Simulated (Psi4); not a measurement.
# B2H4F2 (SMILES [BH2-]1[F+][BH2-][F+]1) at M06-L/cc-pVDZ

Aim: the vertical singlet–triplet gap of B2H4F2 at M06-L/cc-pVDZ, from 2 runs. 

The results are computed with Psi4 1.11.

## 1. Starting point

The species is B2H4F2 (8 atoms), meant as a singlet with charge 0. As SMILES, `[BH2-]1[F+][BH2-][F+]1`. The coordinates come from a PBE0-D4/def2-TZVP relaxation.

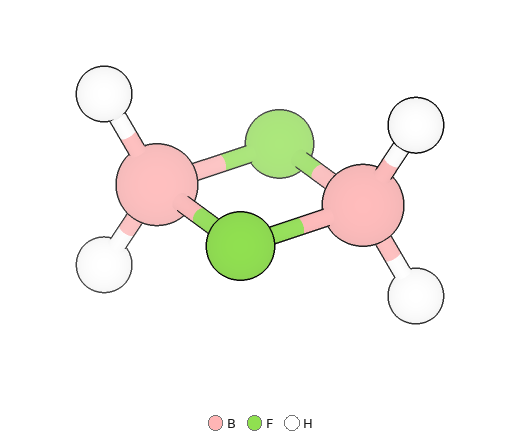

Viewed from a chosen angle; boron pink, fluorine green, hydrogen white.

## 2. Energy and gradient at M06-L/cc-pVDZ

b2f2h4.dat

```
memory 2200 MB

molecule system {
  B     -0.488000     0.947300    -0.293800
  F      0.637300     0.536000     0.670600
  B      0.488000    -0.947200     0.293900
  F     -0.636800    -0.535900    -0.671100
  H     -0.036000     1.557300    -1.210300
  H     -1.440200     1.308400     0.322000
  H      1.440200    -1.309100    -0.321600
  H      0.035400    -1.556800     1.210300
  units angstrom
  symmetry c1
}

set puream true
set e_convergence 1e-09
set d_convergence 1e-08
set scf_type pk
set dft_radial_points 99
set dft_spherical_points 590

energy_value, wavefunction = gradient('m06-l/cc-pVDZ', return_wfn=True)
oeprop(wavefunction, 'MULLIKEN_CHARGES', 'MAYER_INDICES', 'QUADRUPOLE')
```

Command:

```sh
$ psi4 -i b2f2h4.dat -o b2f2h4.out -n 1
```

b2f2h4.out:

```text
[...]
  Running in c1 symmetry.
[...]
  Nuclear repulsion =  118.500675990828697
[...]
  Multiplicity = 1
[...]
  Nalpha       = 16
  Nbeta        = 16
[...]
    Number of basis functions: 76
[...]
   @RKS iter   1:  -251.75977024087774   -5.29479e-01   4.42635e-03 ADIIS/DIIS
[...]
   @RKS iter  10:  -251.82119890156363   -2.14868e-11   6.86348e-09 DIIS
[...]
    Orbital Energies [Eh]
    ---------------------
    Doubly Occupied:
       1A    -24.574433     2A    -24.574395     3A     -6.738636
       4A     -6.738599     5A     -1.276546     6A     -1.225586
       7A     -0.591519     8A     -0.577099     9A     -0.527977
      10A     -0.495573    11A     -0.432263    12A     -0.427005
      13A     -0.420545    14A     -0.369604    15A     -0.326320
      16A     -0.286238
[...]
  @RKS Final Energy:  -251.82119890156363
   => Energetics <=
    Nuclear Repulsion Energy =            118.5006759908286966
    One-Electron Energy =                -581.6444723591998809
    Two-Electron Energy =                 241.9270135752318254
    DFT Exchange-Correlation Energy =     -30.6044161084242816
    Empirical Dispersion Energy =           0.0000000000000000
    VV10 Nonlocal Energy =                  0.0000000000000000
    Total Energy =                       -251.8211989015636334
[...]
  -Total Gradient:
     Atom            X                  Y                   Z
    ------   -----------------  -----------------  -----------------
       1        0.007979435717    -0.015524951400     0.004828777950
       2       -0.008674903996    -0.007342972291    -0.009144909369
       3       -0.008007848125     0.015568366012    -0.004745703619
       4        0.008670582009     0.007319523975     0.009132630746
       5       -0.000480300351    -0.000461944068     0.000814456312
       6        0.000841001372    -0.000233149878    -0.000623071861
       7       -0.000818368831     0.000213149702     0.000589598615
       8        0.000487795559     0.000461263194    -0.000849480130
[...]
 Multipole Moments:
 ------------------------------------------------------------------------------------
     Multipole            Electronic (a.u.)      Nuclear  (a.u.)        Total (a.u.)
 ------------------------------------------------------------------------------------
 L = 1.  Multiply by 2.5417464519 to convert [e a0] to [Debye]
 Dipole X            :          0.0010260           -0.0010280           -0.0000020
 Dipole Y            :          0.0006228           -0.0003753            0.0002475
 Dipole Z            :         -0.0005898            0.0007458            0.0001559
 Magnitude           :                                                    0.0002925
 L = 2.  Multiply by 1.3450342976 to convert [e a0^2] to [Debye ang]
 Quadrupole XX       :        -67.7737856           49.4140044          -18.3597812
 Quadrupole XY       :          8.6243738           -8.4198277            0.2045461
[...]
  Mulliken Charges: (a.u.)
   Center  Symbol    Alpha    Beta     Spin     Total
       1     B     2.31310  2.31310  0.00000  0.37380
       2     F     4.59794  4.59794  0.00000 -0.19588
       3     B     2.31312  2.31312  0.00000  0.37377
       4     F     4.59796  4.59796  0.00000 -0.19593
       5     H     0.54447  0.54447  0.00000 -0.08895
       6     H     0.54446  0.54446  0.00000 -0.08892
       7     H     0.54448  0.54448  0.00000 -0.08896
       8     H     0.54447  0.54447  0.00000 -0.08893
   Total alpha = 16.00000, Total beta = 16.00000, Total charge =  0.00000
[...]
```

It took 43 s on 1 thread of AMD EPYC 7R43 (Zen 3), shared host; peak memory 1.4 GiB.

## 3. The triplet: the energy at UM06-L/cc-pVDZ

b2f2h4.xyz

```xyz
8
B2F2H4
B     -0.488000     0.947300    -0.293800
F      0.637300     0.536000     0.670600
B      0.488000    -0.947200     0.293900
F     -0.636800    -0.535900    -0.671100
H     -0.036000     1.557300    -1.210300
H     -1.440200     1.308400     0.322000
H      1.440200    -1.309100    -0.321600
H      0.035400    -1.556800     1.210300
```

run.py

```python
import psi4

psi4.set_memory(2200000000)
psi4.set_num_threads(1)
psi4.core.set_output_file('run.log', False)

with open('b2f2h4.xyz') as f:
    atoms = ''.join(f.readlines()[2:])
mol = psi4.geometry('0 3\n' + atoms + 'symmetry c1\nno_reorient\nno_com')

psi4.set_options({
    'basis': 'cc-pVDZ',
    'reference': 'uks',
    'puream': True,
    'e_convergence': 1e-09,
    'd_convergence': 1e-08,
    'scf_type': 'pk',
    'dft_radial_points': 99,
    'dft_spherical_points': 590,
    'maxiter': 100,
})

energy_value, wavefunction = psi4.energy('m06-l', molecule=mol, return_wfn=True)
psi4.oeprop(wavefunction, 'MULLIKEN_CHARGES', 'MAYER_INDICES', 'QUADRUPOLE')
print(f'total energy {energy_value:.8f} hartree = {energy_value * 27.211386:.5f} eV')
```

Command:

```sh
$ python run.py
```

run.log:

```text
[...]
  Running in c1 symmetry.
[...]
  Nuclear repulsion =  118.500675990828697
[...]
  Multiplicity = 3
[...]
  Nalpha       = 17
  Nbeta        = 15
[...]
    Number of basis functions: 76
[...]
   @UKS iter   1:  -251.47882512689847   -2.48534e-01   4.36713e-03 DIIS/ADIIS
[...]
   @UKS iter  14:  -251.55743839953135   -1.70530e-13   5.54195e-09 DIIS
[...]
   @S^2 Observed:                2.004489556E+00
[...]
    Orbital Energies [Eh]
    ---------------------
    Alpha Occupied:
       1A    -24.594772     2A    -24.594754     3A     -6.721935
       4A     -6.721893     5A     -1.289154     6A     -1.239097
       7A     -0.607114     8A     -0.590453     9A     -0.535581
      10A     -0.520494    11A     -0.456917    12A     -0.451064
      13A     -0.444762    14A     -0.396736    15A     -0.365969
      16A     -0.323262    17A     -0.038244
    Alpha Virtual:
      18A      0.045876    19A      0.065837    20A      0.109610
      21A      0.129980    22A      0.154088    23A      0.178238
      24A      0.192419    25A      0.268789    26A      0.301578
[...]
  @UKS Final Energy:  -251.55743839953135
   => Energetics <=
    Nuclear Repulsion Energy =            118.5006759908286966
    One-Electron Energy =                -581.2330892687153892
    Two-Electron Energy =                 241.6434463510644832
    DFT Exchange-Correlation Energy =     -30.4684714727091475
    Empirical Dispersion Energy =           0.0000000000000000
    VV10 Nonlocal Energy =                  0.0000000000000000
    Total Energy =                       -251.5574383995313497
  UHF NO Occupations:
  HONO-2 :   15  A 1.9994379
  HONO-1 :   16  A 1.0000000
[...]
 Multipole Moments:
 ------------------------------------------------------------------------------------
     Multipole            Electronic (a.u.)      Nuclear  (a.u.)        Total (a.u.)
 ------------------------------------------------------------------------------------
 L = 1.  Multiply by 2.5417464519 to convert [e a0] to [Debye]
 Dipole X            :         -0.0073346            0.0073699            0.0000353
 Dipole Y            :         -0.0025263            0.0022677           -0.0002586
 Dipole Z            :          0.0068935           -0.0068030            0.0000905
 Magnitude           :                                                    0.0002763
 L = 2.  Multiply by 1.3450342976 to convert [e a0^2] to [Debye ang]
 Quadrupole XX       :        -67.8736406           49.4140061          -18.4596345
 Quadrupole XY       :          7.8642305           -8.4198272           -0.5555967
[...]
  Mulliken Charges: (a.u.)
   Center  Symbol    Alpha    Beta     Spin     Total
       1     B     2.83233  2.16797  0.66436 -0.00030
       2     F     4.59016  4.50271  0.08745 -0.09287
       3     B     2.83212  2.16805  0.66407 -0.00017
       4     F     4.59021  4.50270  0.08751 -0.09291
       5     H     0.53880  0.41467  0.12413  0.04654
       6     H     0.53878  0.41462  0.12416  0.04660
       7     H     0.53881  0.41465  0.12416  0.04654
       8     H     0.53879  0.41464  0.12415  0.04657
   Total alpha = 17.00000, Total beta = 15.00000, Total charge =  0.00000
[...]
```

Standard output:

```text
total energy -251.55743840 hartree = -6845.22656 eV
```

Run time: 77 s. Hardware: 1 thread of AMD EPYC 7R43 (Zen 3), shared host; peak memory 1.4 GiB.

## 4. Outcome

Level: M06-L/cc-pVDZ.

| quantity | value |
| --- | --- |
| singlet: total energy | -251.82120 Eh |
| singlet: dipole moment | 0.00 D |
| singlet: HOMO energy | -7.79 eV |
| singlet: LUMO energy | -0.27 eV |
| singlet: HOMO–LUMO gap | 7.52 eV |
| singlet: largest force on an atom | 0.933 eV/Å |
| triplet: total energy | -251.55744 Eh |
| triplet: dipole moment | 0.00 D |
| triplet: HOMO energy (highest over α and β) | -1.04 eV |
| triplet: ⟨S²⟩ | 2.004 |
| vertical energy of the triplet above the singlet | 7.177 eV |

At this shape the triplet lies 7.18 eV (166 kcal/mol) above the singlet. The largest force (singlet) is 0.93 eV/Å: the shape isn't a stationary point for this species at this level. Mulliken charges (singlet) run from -0.20 on F4 to +0.37 on B1. Mulliken charges (triplet) run from -0.09 on F4 to +0.05 on H6; they depend strongly on the basis.
